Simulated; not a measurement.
## Yb2Ag2N: single-point calculation (part 1 of 2)

- system: Yb2Ag2N (slab, 5 atoms in the cell)
- method: DFT PBEsol, scalar-relativistic, plane waves, PAW, no spin polarisation

It belongs to a series of runs on one base structure; here: N lifted by +3.00 A from its best place. Figures and captions count atoms from 1; the log counts them from 0 in places.

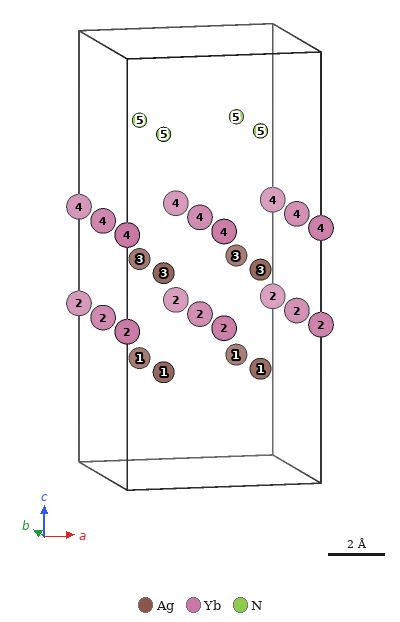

Fig. 1: The structure as given in the input (ball-and-stick view of the 2 × 2 repeat of the cell, with the vacuum cut short, seen slightly off an axis; atoms are numbered from 1 in the order of the input). An atom can appear more than once, as a periodic image.

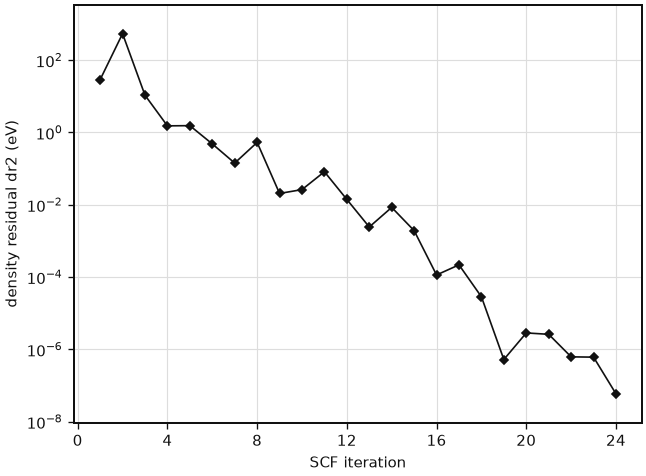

Fig. 2: Convergence of the self-consistent field: density residual dr2 against the SCF iteration. The residual falls unevenly and jumps up by a factor of two or more 5 times on the way down.

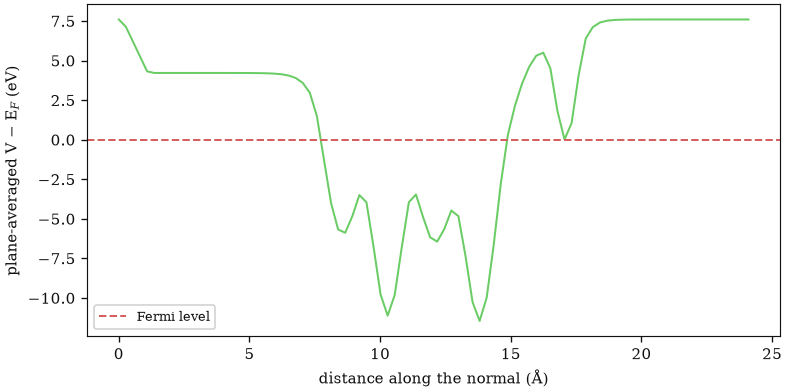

Fig. 3: Plane average of the electrostatic potential energy of an electron across the cell, from the Fermi level. The vacuum level lies 7.60 eV above the Fermi level on the upper side and 4.22 eV on the lower.

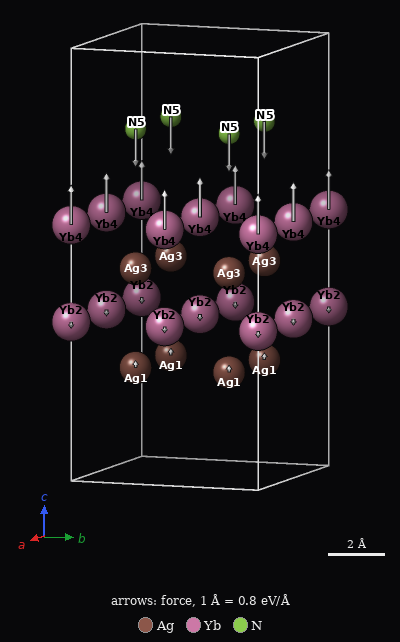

Fig. 4: Forces on the atoms as white arrows (ball-and-stick view of the 2 × 2 repeat of the cell, with the vacuum cut short, seen slightly off an axis; atoms are numbered from 1 in the order of the input); the smallest are left out. The largest act on Yb4 (1.18 eV/Å); N5 (1.12 eV/Å). The geometry is not a stationary point of this energy.

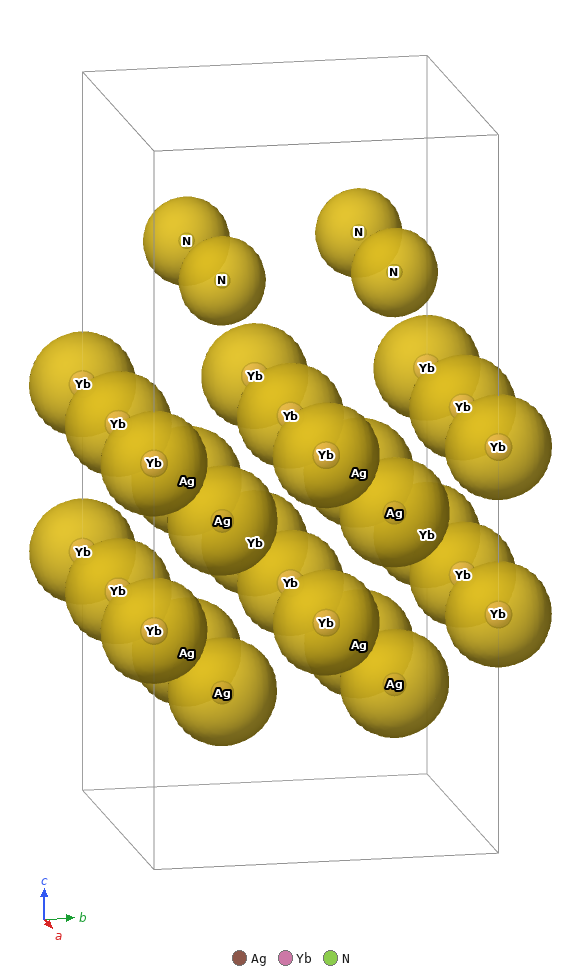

Fig. 5: Isosurface of the valence charge density (pseudo) at 0.4 e/Å³ (yellow), seen slightly off an axis. Sticks mark near contacts. At this value the density breaks into separate islands; it holds about 85 % of the electrons treated as valence (semicore included). It is pinched off along the Yb–Ag (3.05 Å), N–N (3.58 Å) and Yb–Ag (3.10 Å) contacts. On the grid the lowest density along these lines, outside the cores, is 0.17 e/Å³ (Yb–Ag, 3.05 Å), 0.03 e/Å³ (N–N, 3.58 Å) and 0.15 e/Å³ (Yb–Ag, 3.10 Å). In a PAW calculation such maps are meaningful between the atoms, not at the nuclei.

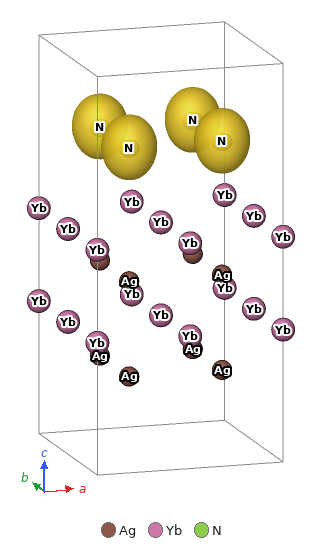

Fig. 6: Isosurface of the ELF at 0.65 (yellow), seen slightly off an axis. Only the valence region is drawn (cores and ρ < 0.01 e/Å³ removed). Sticks mark near contacts. Values along the shortest contacts: Yb–Ag (3.05 Å): the ELF is about 0.20 at the midpoint (no localised pair between them).

These pictures come from the run below.

### The input
```yaml
crystal:
  lattice:
    - [3.5760826052, 0.0, 0.0]
    - [0.0, 3.5760826052, 0.0]
    - [0.0, 0.0, 24.3641239078]
  atoms:
    - { symbol: Ag, position: [0.5, 0.5, 0.3488736156] }
    - { symbol: Yb, position: [0.0, 0.0, 0.422261902] }
    - { symbol: Ag, position: [0.5, 0.5, 0.4961338063] }
    - { symbol: Yb, position: [0.0, 0.0, 0.5659273065] }
    - { symbol: "N", position: [0.5, 0.5, 0.7023984562] }
basis:
  ecutwfc: 420
kpoints:
  mp_grid: { grid: [8, 8, 1] }
hamiltonian:
  xc: pbesol
scf:
  occupations: { method: gaussian, width: 0.1 }
output:
  forces: true
  eigenvalues: true
  write_density: true
  write_potential: true
  elf: true
  volumetric_format: npy
efield:
  axis: 3
  dipole_correction: true
  ramp_width: 0.04
```

Launch command:
```bash
dft run input.yaml --threads 4 --pin off --max-ram 10240MiB --backend cpu --events-out ev --progress --plain --runs-dir out
```

### Log
```
Engine: dft, aarch64-unknown-linux-gnu
Pseudopotentials: kind: paw
Pseudopotential: Ag, paw, valence charge 19, recommended cutoff 420 eV (normal), Ag.paw
Pseudopotential: Yb, paw, valence charge 24, recommended cutoff 420 eV (normal), Yb.paw
Pseudopotential: N, paw, valence charge 5, recommended cutoff 420 eV (normal), N.paw
Functional definition: PBEsol
  exchange = pbesol_x
  correlation = pbesol_c
Crystal: 5 atoms, lattice volume = 311.577 Å³
Basis set: ecut = 420 eV, 6061 PW (Γ), exchange–correlation on 48×48×360 points (8 copies of the dense FFT grid, shifted against one another)
Bands: 55, of which v1, the nominal top of the filled ones, is band 46 counted from 1 (45 counted from 0)
Symmetry: 8 space group operations
Space group: P4mm (ITA 99), of the structure as read, at distance tolerance 6.8e-5 Å
k-points: 15 of 64
Non-local potential: Ag, projectors of the file, l = 0: 3, l = 1: 2, l = 2: 2, l = 3: 1
Non-local potential: Yb, projectors of the file, l = 0: 3, l = 1: 2, l = 2: 2, l = 3: 3
Non-local potential: N, projectors of the file, l = 0: 2, l = 1: 2, l = 2: 1
PAW form: soft (Blöchl's): semilocal exchange-correlation on the pseudo side does not see the compensation charge
PAW frozen core: Ag, regenerated for the run's functional, and the local potential with it (the file was generated under x = pbe(κ = 0.804, μ = 0.2195149727645171), c = pbe(β = 0.06672455060314922))
PAW frozen core: Yb, regenerated for the run's functional, and the local potential with it (the file was generated under x = pbe(κ = 0.804, μ = 0.2195149727645171), c = pbe(β = 0.06672455060314922))
PAW frozen core: N, regenerated for the run's functional, and the local potential with it (the file was generated under x = pbe(κ = 0.804, μ = 0.2195149727645171), c = pbe(β = 0.06672455060314922))
PAW one-centre angular grid: Ag, 590 points (default); XC on 64 Gauss nodes
PAW one-centre angular grid: Yb, 590 points (default); XC on 64 Gauss nodes
PAW one-centre angular grid: N, 110 points (default); XC on 64 Gauss nodes
Initial density: superposition of atomic densities (neutral atoms: chi_scale 0, normalization atom), corrected by the library's trained network
Initial wavefunctions: pseudopotential atomic-orbital guess
Functional: x = pbesol(κ = 0.804, μ = 0.12345679012345678), c = pbesol(β = 0.046)
```

Cost: the PBEsol single point behind this (5 atoms in its input) needed 12 s of wall time on 4 threads of Arm Neoverse V1, with a peak memory of 0.76 GiB. The host was shared, so the time is rough. The program was a development build.
